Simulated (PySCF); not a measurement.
# C₆H₉N: magnetic properties

Aim: compute the magnetic properties of C₆H₉N (`C[C@@H]1CNC12C=C2`).

Programs: PySCF 2.14.0, with routines of our own; each step states its level. All values are computed. Atoms count from 0.

## 1. The system as given

16 atoms, charge 0, multiplicity 1; geometry from: GFN2-xTB.

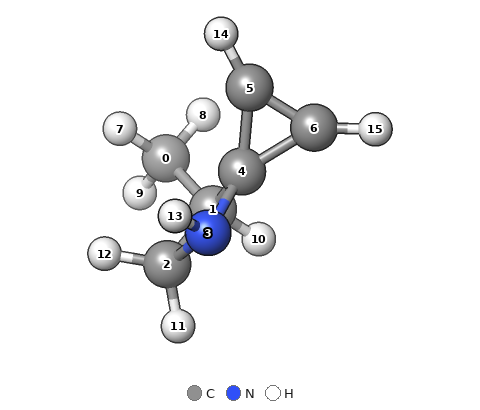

The starting geometry (carbon grey, nitrogen blue, hydrogen white).

## 2. Magnetic properties: GIAO wB97X-D/pcSseg-1

The job: settings as JSON, then the geometry in Å.

```
{"job": {"kind": "mag", "xc": "wB97X-D", "basis": "pcSseg-1", "isotopologues": 2}, "charge": 0, "multiplicity": 1}
C     -0.893774     1.486529     0.508525
C     -0.611451     0.336178    -0.440510
C     -1.266621    -1.019498    -0.112361
N      0.043725    -1.682286    -0.169640
C      0.716700    -0.393807    -0.247193
C      1.935460     0.043710     0.483543
C      2.069528    -0.142538    -0.806399
H     -0.733247     1.181502     1.540717
H     -0.230353     2.321175     0.290474
H     -1.922820     1.823732     0.402454
H     -0.777696     0.647830    -1.473631
H     -1.956167    -1.413388    -0.861510
H     -1.751775    -1.037153     0.868699
H      0.287838    -2.281995     0.610653
H      2.383648     0.290348     1.416374
H      2.699407    -0.151396    -1.662558
```

Level: GIAO wB97X-D/pcSseg-1 magnetisability, rotational g tensor and spin-rotation constants, non-relativistic, gas phase.

Launch:

```console
$ OMP_NUM_THREADS=1 python excited_run.py task.json out
```

One launch serves the whole session: the jobs run in the order shown.

The log of the run:

```text
coarse grid: 13160 points
cycle   1  E = -288.4640188961  dE =  1.459e+00  |g| = 3.467e-01  |ddm| = 3.584e+00
cycle   2  E = -288.4833224381  dE = -1.930e-02  |g| = 2.621e-01  |ddm| = 5.852e-01
cycle   3  E = -288.4969931176  dE = -1.367e-02  |g| = 5.309e-02  |ddm| = 2.364e-01
cycle   4  E = -288.4975492502  dE = -5.561e-04  |g| = 1.978e-02  |ddm| = 6.054e-02
cycle   5  E = -288.4976423445  dE = -9.309e-05  |g| = 4.041e-03  |ddm| = 2.482e-02
cycle   6  E = -288.4976467918  dE = -4.447e-06  |g| = 1.359e-03  |ddm| = 6.637e-03
final grid: 126592 points
cycle   7  E = -288.5438220050  dE = -1.957e-04  |g| = 4.621e-03  |ddm| = 5.512e-02
cycle   8  E = -288.5438252067  dE = -3.202e-06  |g| = 4.012e-03  |ddm| = 1.124e-02
cycle   9  E = -288.5438284515  dE = -3.245e-06  |g| = 6.615e-04  |ddm| = 3.358e-03
cycle  10  E = -288.5438285810  dE = -1.295e-07  |g| = 2.798e-04  |ddm| = 1.507e-03
cycle  11  E = -288.5438286022  dE = -2.116e-08  |g| = 5.725e-05  |ddm| = 3.546e-04
cycle  12  E = -288.5438286034  dE = -1.251e-09  |g| = 3.102e-05  |ddm| = 1.634e-04
cycle  13  E = -288.5438286037  dE = -2.858e-10  |g| = 6.877e-06  |ddm| = 6.497e-05
converged SCF energy = -288.5438286037

Magnetisability tensor (1e-30 J/T^2)
    -1054.90       68.16       -7.63
       68.16    -1294.61       63.27
       -7.63       63.27     -890.91
isotropic -1080.14   principal values   -1321.89  -1037.35   -881.18
isotropic susceptibility -65.048 1e-6 cm^3/mol

Inertial axes            a          b          c
rot. const./GHz      4.0899     2.7781     1.9630
chi total           -64.613    -74.157    -56.372
chi diamagnetic    -402.384   -537.340   -721.340
chi paramagnetic    337.771    463.183    664.967
quadrupole/D A        2.008     -5.535      3.527
g nuclear            0.6275     0.6082     0.5945
g electronic        -0.6490    -0.6045    -0.6132
g total             -0.0215     0.0037    -0.0187

Spin-rotation constants (kHz, H = +C I.J)
atom  isotope        aa         bb         cc
  3    14N        0.209      0.115      0.129
  7     1H       -0.466     -0.301      0.037
  8     1H       -0.296     -0.066     -0.210
  9     1H        0.083     -0.298     -0.219
 10     1H       -0.421     -0.313      0.090
 11     1H       -0.262     -0.123     -0.078
 12     1H       -0.266     -0.283      0.007
 13     1H       -0.483     -0.282     -0.006
 14     1H       -0.314     -0.171      0.090
 15     1H        0.064     -0.324      0.025
  0    13C*       0.634      0.375      0.264
  1    13C*       0.594      0.521      0.380
  2    13C*       0.820      0.486      0.374
  4    13C*       1.117      0.267      0.410
  5    13C*       1.735      0.557      0.645
  6    13C*       2.034      0.434      0.652
* in the singly substituted isotopologue

Isotopologues: g along a, b, c
2H    at 7,8,9,10,11,12    -0.0169     0.0026    -0.0158
13C   at 0                 -0.0203     0.0029    -0.0184
```

Wall time 55 s (1 thread of Arm Neoverse N1, shared host); peak memory 0.83 GiB.

From this job:

| quantity | value |
| --- | --- |
| magnetisability | -1080·10⁻³⁰ J/T² |
| molar susceptibility | -65.0·10⁻⁶ cm³/mol |
| rotational g (a, b, c) | -0.0215, 0.0037, -0.0187 |

Orbitals, density, ELF and potential are computed afterwards from the orbital file.

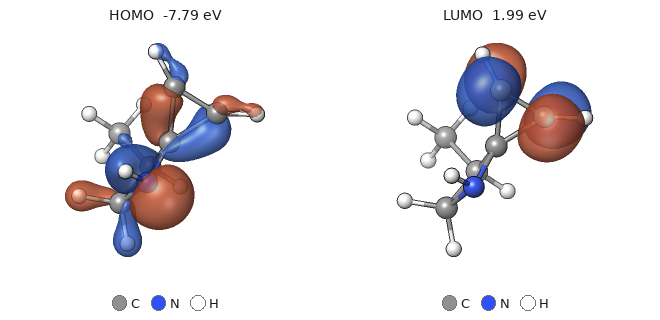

Frontier orbitals at wB97X-D/pcSseg-1; each surface holds 70 % of the orbital's density, blue and red mark the sign.

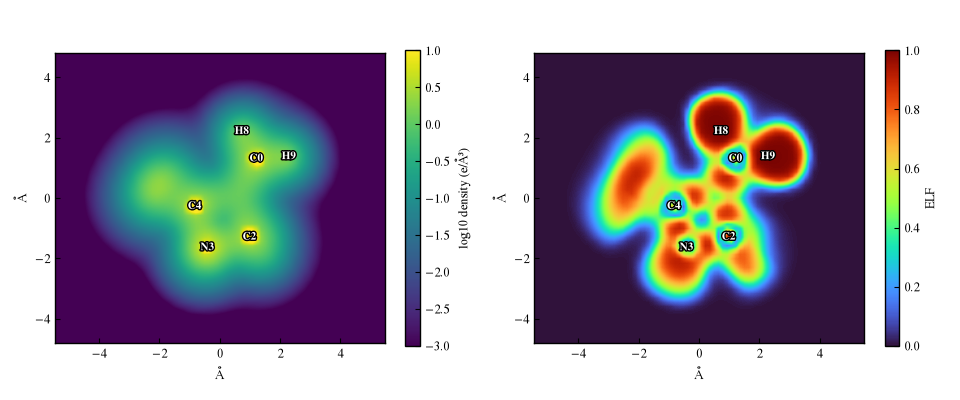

Density (left) and ELF (right) in a plane through or near 6 of the atoms.

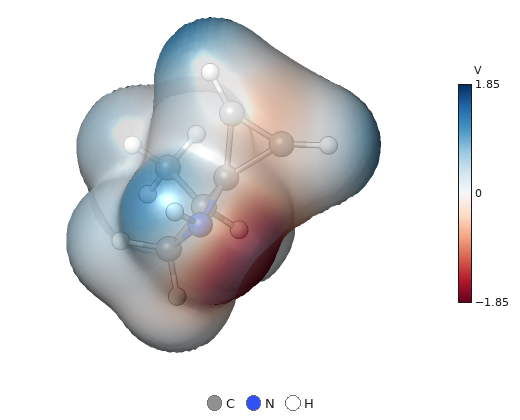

Electrostatic potential on the surface of density 0.002 e/bohr³; red is low, blue high. It runs from -1.85 V near N3 to 1.11 V near H13.

## 3. Magnetic properties: GIAO OLYP/pcseg-1

Settings changed since step 2:

```diff
@@ -1,2 +1,2 @@
-{"job": {"kind": "mag", "xc": "wB97X-D", "basis": "pcSseg-1", "isotopologues": 2}, "charge": 0, "multiplicity": 1}
+{"job": {"kind": "mag", "xc": "OLYP", "basis": "pcseg-1", "scf": {"conv": 1e-06}}, "charge": 0, "multiplicity": 1}
 C     -0.893774     1.486529     0.508525
```

Level: GIAO OLYP/pcseg-1 magnetisability, rotational g tensor and spin-rotation constants, non-relativistic, gas phase.

The log of the run:

```text
final grid: 126592 points
cycle   1  E = -288.4289273300  dE =  8.850e-01  |g| = 5.155e-01  |ddm| = 4.159e+00
cycle   2  E = -288.3394435613  dE =  8.948e-02  |g| = 7.798e-01  |ddm| = 1.924e+00
cycle   3  E = -288.5040003907  dE = -1.646e-01  |g| = 1.208e-01  |ddm| = 1.269e+00
cycle   4  E = -288.5071427197  dE = -3.142e-03  |g| = 3.883e-02  |ddm| = 1.856e-01
cycle   5  E = -288.5074665504  dE = -3.238e-04  |g| = 1.486e-02  |ddm| = 6.268e-02
cycle   6  E = -288.5075098069  dE = -4.326e-05  |g| = 7.276e-03  |ddm| = 2.293e-02
cycle   7  E = -288.5075234919  dE = -1.369e-05  |g| = 1.691e-03  |ddm| = 9.169e-03
cycle   8  E = -288.5075241822  dE = -6.903e-07  |g| = 4.148e-04  |ddm| = 2.286e-03
converged SCF energy = -288.5075241822

Magnetisability tensor (1e-30 J/T^2)
    -1032.52       70.51       -8.32
       70.51    -1255.71       60.28
       -8.32       60.28     -873.17
isotropic -1053.80   principal values   -1284.93  -1012.61   -863.86
isotropic susceptibility -63.461 1e-6 cm^3/mol

Inertial axes            a          b          c
rot. const./GHz      4.0899     2.7781     1.9630
chi total           -63.284    -71.909    -55.191
chi diamagnetic    -402.768   -538.469   -722.016
chi paramagnetic    339.483    466.560    666.826
quadrupole/D A        1.420     -4.857      3.437
g nuclear            0.6275     0.6082     0.5945
g electronic        -0.6523    -0.6089    -0.6149
g total             -0.0248    -0.0008    -0.0205

Spin-rotation constants (kHz, H = +C I.J)
atom  isotope        aa         bb         cc
  3    14N        0.219      0.127      0.132
  7     1H       -0.471     -0.301      0.041
  8     1H       -0.297     -0.059     -0.211
  9     1H        0.095     -0.300     -0.223
 10     1H       -0.426     -0.318      0.096
 11     1H       -0.261     -0.120     -0.076
 12     1H       -0.264     -0.280      0.012
 13     1H       -0.493     -0.288     -0.001
 14     1H       -0.316     -0.180      0.096
 15     1H        0.050     -0.331      0.030
  0    13C*       0.617      0.358      0.251
  1    13C*       0.597      0.526      0.389
  2    13C*       0.808      0.474      0.368
  4    13C*       1.134      0.287      0.411
  5    13C*       1.569      0.526      0.632
  6    13C*       1.835      0.411      0.636
* in the singly substituted isotopologue
```

Wall time 32 s (1 thread of Arm Neoverse N1, shared host); peak memory 0.57 GiB.

In short:

| quantity | value |
| --- | --- |
| magnetisability | -1054·10⁻³⁰ J/T² |
| molar susceptibility | -63.5·10⁻⁶ cm³/mol |
| rotational g (a, b, c) | -0.0248, -0.0008, -0.0205 |

## 4. Magnetic properties: GIAO HF/pcSseg-0

Settings changed since step 3:

```diff
@@ -1,2 +1,2 @@
-{"job": {"kind": "mag", "xc": "OLYP", "basis": "pcseg-1", "scf": {"conv": 1e-06}}, "charge": 0, "multiplicity": 1}
+{"job": {"kind": "mag", "xc": "HF", "basis": "pcSseg-0", "scf": {"diis": false, "max_cycle": 78}}, "charge": 0, "multiplicity": 1}
 C     -0.893774     1.486529     0.508525
```

Method: GIAO HF/pcSseg-0 magnetisability, rotational g tensor and spin-rotation constants, non-relativistic, gas phase.

The log of the run:

```text
final grid: 126592 points
cycle   1  E = -285.9138125757  dE =  2.088e+00  |g| = 4.349e-01  |ddm| = 4.292e+00
cycle   2  E = -285.9806419498  dE = -6.683e-02  |g| = 1.520e-01  |ddm| = 9.441e-01
cycle   3  E = -285.9869212755  dE = -6.279e-03  |g| = 6.585e-02  |ddm| = 3.260e-01
cycle   4  E = -285.9879056582  dE = -9.844e-04  |g| = 3.569e-02  |ddm| = 1.618e-01
cycle   5  E = -285.9881294943  dE = -2.238e-04  |g| = 1.988e-02  |ddm| = 8.356e-02
cycle   6  E = -285.9881931557  dE = -6.366e-05  |g| = 1.187e-02  |ddm| = 4.229e-02
cycle   7  E = -285.9882136904  dE = -2.053e-05  |g| = 7.143e-03  |ddm| = 2.626e-02
cycle   8  E = -285.9882208944  dE = -7.204e-06  |g| = 4.532e-03  |ddm| = 1.475e-02
cycle   9  E = -285.9882236068  dE = -2.712e-06  |g| = 2.885e-03  |ddm| = 9.691e-03
cycle  10  E = -285.9882246964  dE = -1.090e-06  |g| = 1.931e-03  |ddm| = 6.033e-03
cycle  11  E = -285.9882251600  dE = -4.636e-07  |g| = 1.285e-03  |ddm| = 4.137e-03
cycle  12  E = -285.9882253669  dE = -2.069e-07  |g| = 8.902e-04  |ddm| = 2.749e-03
cycle  13  E = -285.9882254627  dE = -9.576e-08  |g| = 6.093e-04  |ddm| = 1.935e-03
cycle  14  E = -285.9882255082  dE = -4.553e-08  |g| = 4.292e-04  |ddm| = 1.327e-03
cycle  15  E = -285.9882255302  dE = -2.204e-08  |g| = 2.983e-04  |ddm| = 9.446e-04
cycle  16  E = -285.9882255410  dE = -1.081e-08  |g| = 2.115e-04  |ddm| = 6.573e-04
cycle  17  E = -285.9882255464  dE = -5.340e-09  |g| = 1.482e-04  |ddm| = 4.690e-04
cycle  18  E = -285.9882255490  dE = -2.660e-09  |g| = 1.053e-04  |ddm| = 3.287e-04
cycle  19  E = -285.9882255504  dE = -1.325e-09  |g| = 7.408e-05  |ddm| = 2.345e-04
cycle  20  E = -285.9882255510  dE = -6.636e-10  |g| = 5.264e-05  |ddm| = 1.649e-04
cycle  21  E = -285.9882255514  dE = -3.296e-10  |g| = 3.714e-05  |ddm| = 1.175e-04
cycle  22  E = -285.9882255515  dE = -1.673e-10  |g| = 2.638e-05  |ddm| = 8.287e-05
converged SCF energy = -285.9882255515

Magnetisability tensor (1e-30 J/T^2)
    -1146.10       70.80       -0.51
       70.80    -1409.98       64.98
       -0.51       64.98     -968.29
isotropic -1174.79   principal values   -1436.31  -1129.65   -958.41
isotropic susceptibility -70.747 1e-6 cm^3/mol

Inertial axes            a          b          c
rot. const./GHz      4.0899     2.7781     1.9630
chi total           -70.250    -80.878    -61.114
chi diamagnetic    -405.642   -538.737   -724.045
chi paramagnetic    335.392    457.859    662.931
quadrupole/D A        3.375     -7.329      3.954
g nuclear            0.6275     0.6082     0.5945
g electronic        -0.6444    -0.5976    -0.6113
g total             -0.0169     0.0106    -0.0169

Spin-rotation constants (kHz, H = +C I.J)
atom  isotope        aa         bb         cc
  3    14N        0.175      0.074      0.102
  7     1H       -0.522     -0.345      0.019
  8     1H       -0.352     -0.105     -0.235
  9     1H        0.031     -0.342     -0.249
 10     1H       -0.488     -0.351      0.065
 11     1H       -0.328     -0.162     -0.095
 12     1H       -0.332     -0.336     -0.016
 13     1H       -0.544     -0.342     -0.046
 14     1H       -0.359     -0.215      0.053
 15     1H        0.020     -0.364     -0.006
  0    13C*       0.528      0.311      0.223
  1    13C*       0.436      0.430      0.333
  2    13C*       0.713      0.407      0.328
  4    13C*       0.961      0.146      0.338
  5    13C*       1.812      0.507      0.591
  6    13C*       2.203      0.367      0.602
* in the singly substituted isotopologue
```

Run time: 5.7 s. Hardware: 1 thread of Arm Neoverse N1, shared host; peak memory 0.55 GiB.

Despite no DIIS, the SCF converged in 22 cycles.

From this job:

| quantity | value |
| --- | --- |
| magnetisability | -1175·10⁻³⁰ J/T² |
| molar susceptibility | -70.7·10⁻⁶ cm³/mol |
| rotational g (a, b, c) | -0.0169, 0.0106, -0.0169 |

## 5. The levels compared

| level | ξ (10⁻³⁰ J/T²) | g(a) | g(b) | gap (eV) | functions | time |
| --- | --- | --- | --- | --- | --- | --- |
| GIAO wB97X-D/pcSseg-1 | -1080 | -0.0215 | 0.0037 | 9.78 | 164 | 55 s |
| GIAO OLYP/pcseg-1 | -1054 | -0.0248 | -0.0008 | 3.75 | 143 | 32 s |
| GIAO HF/pcSseg-0 | -1175 | -0.0169 | 0.0106 | 13.48 | 81 | 5.7 s |

## 6. Summary of results

```
                                              quantity                      value
       magnetisability (step 2, GIAO wB97X-D/pcSseg-1)           -1080·10⁻³⁰ J/T²
  molar susceptibility (step 2, GIAO wB97X-D/pcSseg-1)         -65.0·10⁻⁶ cm³/mol
rotational g (a, b, c) (step 2, GIAO wB97X-D/pcSseg-1)   -0.0215, 0.0037, -0.0187
                 surface potential, least and greatest         -1.85 V and 1.11 V
                       magnetisability over the levels  -1175 to -1054·10⁻³⁰ J/T²
```

The magnetisability spreads by 11.0 % over 3 levels, from GIAO HF/pcSseg-0 (5.7 s) to GIAO OLYP/pcseg-1 (32 s); the runs took 5.7 s to 55 s. Vibrational averaging and real surroundings are missing from these values.
